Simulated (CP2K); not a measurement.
# SnSiNH7 (SMILES [SiH3][NH][SnH3]): AM1

Aim: the vertical electron affinity of SnSiNH7 at AM1, from 2 runs. Input form: an ASE script.

The calculation is run with CP2K 2026.2.

1 further run of the same task is left out (set aside as unsound or not needed).

## Step 1: The structure to begin with

SnSiNH7: 10 atoms, total charge 0, spin state singlet. SMILES: `[SiH3][NH][SnH3]`. The shape comes from GFN2-xTB, which is rough for such elements, and wasn't checked as a minimum.

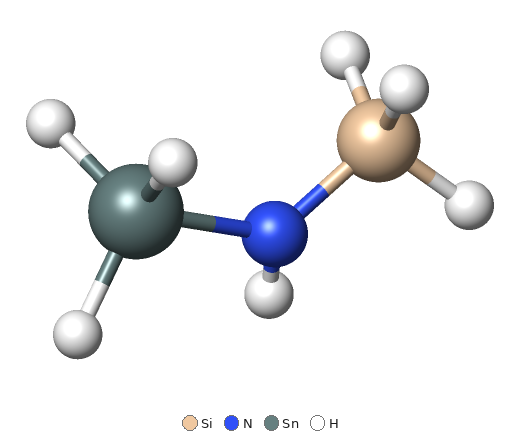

Viewed from a chosen angle; silicon light orange, nitrogen blue, tin teal, hydrogen white.

## Step 2: Energy and gradient at AM1

File cp2k_ase.py:

```python
import numpy as np
from ase import Atoms
from ase.calculators.cp2k import CP2K

atoms = Atoms(['Si', 'N', 'Sn', 'H', 'H', 'H', 'H', 'H', 'H', 'H'],
              positions=[(-1.195940, 0.805360, -0.857380),
                         (-0.317910, -0.556870, -0.252050),
                         (1.334540, -0.573560, 0.875920),
                         (-2.127510, 0.262040, -1.841170),
                         (-0.197990, 1.694180, -1.441190),
                         (-1.926660, 1.518940, 0.195650),
                         (-0.884170, -1.384230, -0.146660),
                         (1.805220, -2.161990, 0.972400),
                         (1.058830, 0.039130, 2.404180),
                         (2.451590, 0.356990, 0.090300)])
atoms.set_cell([12.6, 11.9, 12.2])
atoms.center()
cp2k_input = """
&FORCE_EVAL
 METHOD QS
 &DFT
  &QS
   METHOD AM1
   EPS_DEFAULT 1.0E-10
   &SE
    &COULOMB
     CUTOFF [angstrom] 50
     RC_RANGE [angstrom] 0
    &END COULOMB
    &EXCHANGE
     CUTOFF [angstrom] 50
     RC_RANGE [angstrom] 0
    &END EXCHANGE
   &END SE
  &END QS
  &POISSON
   PERIODIC NONE
   POISSON_SOLVER ANALYTIC
  &END POISSON
  &SCF
   SCF_GUESS ATOMIC
   EPS_SCF 1.0E-07
   MAX_SCF 40
   &OT
    MINIMIZER CG
    PRECONDITIONER FULL_SINGLE_INVERSE
   &END OT
   &OUTER_SCF
    EPS_SCF 1.0E-07
    MAX_SCF 8
   &END OUTER_SCF
  &END SCF
  &PRINT
   &MOMENTS
    PERIODIC F
    REFERENCE COM
    MAX_MOMENT 1
   &END MOMENTS
   &MO_CUBES
    NLUMO 3
    NHOMO -1
    WRITE_CUBE F
   &END MO_CUBES
   &HIRSHFELD OFF
   &END HIRSHFELD
  &END PRINT
 &END DFT
 &SUBSYS
 &END SUBSYS
&END FORCE_EVAL
"""
cp2k = CP2K(command="cp2k.psmp -s", label="mol", inp=cp2k_input, basis_set=None, basis_set_file=None, potential_file=None, pseudo_potential=None, xc=None, cutoff=None, max_scf=None, charge=None, uks=False,
            force_eval_method=None, print_level="LOW", poisson_solver=None, stress_tensor=False)
atoms.calc = cp2k
e = atoms.get_potential_energy()
f = atoms.get_forces()
print(f"energy = {e:.6f} eV")
print("forces (eV/angstrom):")
for s, v in zip(atoms.get_chemical_symbols(), f):
    print(f"{s:2s} {v[0]:10.5f} {v[1]:10.5f} {v[2]:10.5f}")
```

On the command line:

```bash
$ OMP_NUM_THREADS=1 python cp2k_ase.py
```

Standard output:

```text
energy = -469.052893 eV
forces (eV/angstrom):
Si    0.85276   -0.97465    0.31854
N    -1.71362   -0.21798    0.35256
Sn    0.76001   -0.11394    0.36200
H    -0.22056    0.26553   -0.17199
H    -0.12489    0.32590   -0.18208
H    -0.05305    0.05792   -0.11283
H     0.84526    0.63827   -0.20600
H    -0.10490    0.52523    0.00669
H     0.03250   -0.23773   -0.62139
H    -0.27351   -0.26855    0.25451
```

mol.out, cut to the lines that bear on the results:

```text
CP2K| version string:                                       CP2K version 2026.2
[...]
 GLOBAL| Method name                                                        CP2K
[...]
 GLOBAL| Run type                                                   ENERGY_FORCE
[...]
 *** WARNING in qs_kind_types.F:2264 :: Information provided in the input ***
 *** file regarding BASIS for KIND <Si> will be ignored!                  ***
 *** WARNING in qs_kind_types.F:2264 :: Information provided in the input ***
 *** file regarding BASIS for KIND <N> will be ignored!                   ***
 *** WARNING in qs_kind_types.F:2264 :: Information provided in the input ***
 *** file regarding BASIS for KIND <Sn> will be ignored!                  ***
 *** WARNING in qs_kind_types.F:2264 :: Information provided in the input ***
 *** file regarding BASIS for KIND <H> will be ignored!                   ***
[...]
                             - Atoms:                                         10
[...]
                             - Spherical basis functions:                     19
[...]
 Number of electrons:                                                         20
[...]
     1 OT CG       0.80E-01    0.0     0.30972327       -13.8654422442 -1.39E+01
[...]
    13 OT CG       0.32E+00    0.0     0.00000006       -17.2373773943 -1.45E-12
  *** SCF run converged in    13 steps ***
  Core-core repulsion energy [eV]:                            914.74280640601557
  Core Hamiltonian energy [eV]:                              -701.11634615373714
  Two-electron integral energy [eV]:                        -1365.35870641754559
  Electronic energy [eV]:                                   -1383.79569936251005
  Total energy [eV]:                                         -469.05289295649442
  Atomic reference energy [eV]:                               470.41998901545543
  Heat of formation [kcal/mol]:                                31.52598655626852
[...]
 SE_DIPOLE| Moment [Debye]         -0.09602641       0.40296665      -0.66122787
 SE_DIPOLE| Derivative [a.u.]       0.00000000       0.00000000       0.00000000
 *** WARNING in qs_scf_post_se.F:140 :: Printing of MO cube files not ***
 *** implemented for Semi-Empirical method.                           ***
 ENERGY| Total FORCE_EVAL ( QS ) energy [hartree]            -17.237377394295436
[...]
```

It took 2.2 s on 1 thread of Intel Xeon 6975P-C (Granite Rapids), shared host; peak memory 0.18 GiB.

## Step 3: The doublet anion

File run.py:

```python
import numpy as np
from ase import Atoms
from ase.calculators.cp2k import CP2K

atoms = Atoms(['Si', 'N', 'Sn', 'H', 'H', 'H', 'H', 'H', 'H', 'H'],
              positions=[(-1.195940, 0.805360, -0.857380),
                         (-0.317910, -0.556870, -0.252050),
                         (1.334540, -0.573560, 0.875920),
                         (-2.127510, 0.262040, -1.841170),
                         (-0.197990, 1.694180, -1.441190),
                         (-1.926660, 1.518940, 0.195650),
                         (-0.884170, -1.384230, -0.146660),
                         (1.805220, -2.161990, 0.972400),
                         (1.058830, 0.039130, 2.404180),
                         (2.451590, 0.356990, 0.090300)])
atoms.set_cell([12.6, 11.9, 12.2])
atoms.center()
template = """
&FORCE_EVAL
 METHOD Quickstep
 &DFT
  CHARGE -1
  MULTIPLICITY 2
  UNRESTRICTED_KOHN_SHAM T
  &QS
   METHOD AM1
   EPS_DEFAULT 1.0E-10
   &SE
    &COULOMB
     CUTOFF [angstrom] 50
     RC_RANGE [angstrom] 0
    &END COULOMB
    &EXCHANGE
     CUTOFF [angstrom] 50
     RC_RANGE [angstrom] 0
    &END EXCHANGE
   &END SE
  &END QS
  &POISSON
   PERIODIC NONE
   POISSON_SOLVER ANALYTIC
  &END POISSON
  &SCF
   SCF_GUESS ATOMIC
   EPS_SCF 1.0E-07
   MAX_SCF 50
   &OT
    MINIMIZER DIIS
    PRECONDITIONER FULL_SINGLE_INVERSE
   &END OT
   &OUTER_SCF
    EPS_SCF 1.0E-07
    MAX_SCF 5
   &END OUTER_SCF
  &END SCF
  &PRINT
   &MOMENTS
    PERIODIC F
    REFERENCE COM
    MAX_MOMENT 1
   &END MOMENTS
   &MO_CUBES
    NLUMO 5
    NHOMO -1
    WRITE_CUBE F
   &END MO_CUBES
   &HIRSHFELD OFF
   &END HIRSHFELD
  &END PRINT
 &END DFT
 &SUBSYS
 &END SUBSYS
&END FORCE_EVAL
"""
calculator = CP2K(command="cp2k.psmp -s", label="gas", inp=template, basis_set=None, basis_set_file=None, potential_file=None, pseudo_potential=None, xc=None, cutoff=None, max_scf=None, charge=None, uks=False,
            force_eval_method=None, print_level="LOW", poisson_solver=None, stress_tensor=False)
atoms.calc = calculator
print("E / eV:", round(atoms.get_potential_energy(), 6))
forces = atoms.get_forces()
print(np.array2string(forces, precision=5, suppress_small=True))
print("largest force / (eV/A): %.4f" % np.linalg.norm(forces, axis=1).max())
```

On the command line:

```bash
$ OMP_NUM_THREADS=1 python run.py
```

Standard output:

```text
E / eV: -469.410653
[[ 1.37843 -1.80836  0.78257]
 [-3.08151  0.10708 -0.95672]
 [ 1.26547 -0.09055  0.84835]
 [-0.42268  0.41379 -0.30061]
 [-0.19505  0.44217 -0.2567 ]
 [-0.25182  0.23762 -0.1846 ]
 [ 0.71619  0.72529 -0.17931]
 [ 0.24229 -0.37171  0.03554]
 [-0.03194  0.15708  0.34904]
 [ 0.38062  0.1876  -0.13755]]
largest force / (eV/A): 3.2284
```

gas.out, cut to the lines that bear on the results:

```text
CP2K| version string:                                       CP2K version 2026.2
[...]
 GLOBAL| Method name                                                        CP2K
[...]
 GLOBAL| Run type                                                   ENERGY_FORCE
[...]
 *** WARNING in qs_kind_types.F:2264 :: Information provided in the input ***
 *** file regarding BASIS for KIND <Si> will be ignored!                  ***
 *** WARNING in qs_kind_types.F:2264 :: Information provided in the input ***
 *** file regarding BASIS for KIND <N> will be ignored!                   ***
 *** WARNING in qs_kind_types.F:2264 :: Information provided in the input ***
 *** file regarding BASIS for KIND <Sn> will be ignored!                  ***
 *** WARNING in qs_kind_types.F:2264 :: Information provided in the input ***
 *** file regarding BASIS for KIND <H> will be ignored!                   ***
[...]
                             - Atoms:                                         10
[...]
                             - Spherical basis functions:                     19
[...]
 Number of electrons:                                                         11
[...]
     1 OT DIIS     0.80E-01    0.0     0.14670733       -13.8982670138 -1.39E+01
[...]
    11 OT DIIS     0.80E-01    0.0     0.00000008       -17.2505248194 -8.70E-13
  *** SCF run converged in    11 steps ***
  Core-core repulsion energy [eV]:                            914.74280640601557
  Core Hamiltonian energy [eV]:                              -713.89020250572764
  Two-electron integral energy [eV]:                        -1340.52651297718694
  Electronic energy [eV]:                                   -1384.15345899432123
  Total energy [eV]:                                         -469.41065258830554
  Atomic reference energy [eV]:                               470.41998901545543
  Heat of formation [kcal/mol]:                                23.27585280090867
[...]
 SE_DIPOLE| Moment [Debye]          1.36054597      -0.08791606       0.78213009
 SE_DIPOLE| Derivative [a.u.]       0.00000000       0.00000000       0.00000000
 *** WARNING in qs_scf_post_se.F:140 :: Printing of MO cube files not ***
 *** implemented for Semi-Empirical method.                           ***
 ENERGY| Total FORCE_EVAL ( QS ) energy [hartree]            -17.250524819421710
[...]
```

Run time: 4.8 s. Hardware: 1 thread of Intel Xeon 6975P-C (Granite Rapids), shared host; peak memory 0.18 GiB.

## Step 4: Summary of results

At AM1:

```
                                         quantity          value
                    singlet SnSiNH7: total energy   -17.23738 Eh
                   singlet SnSiNH7: dipole moment         0.78 D
               singlet SnSiNH7: heat of formation  31.5 kcal/mol
                      doublet anion: total energy   -17.25052 Eh
                 doublet anion: heat of formation  23.3 kcal/mol
vertical electron affinity (to the doublet anion)       0.358 eV
```

What this shows: At fixed nuclei the extra electron is bound by 0.36 eV (34.5 kJ/mol). A minimal valence basis can't be trusted even for the sign of an electron affinity.
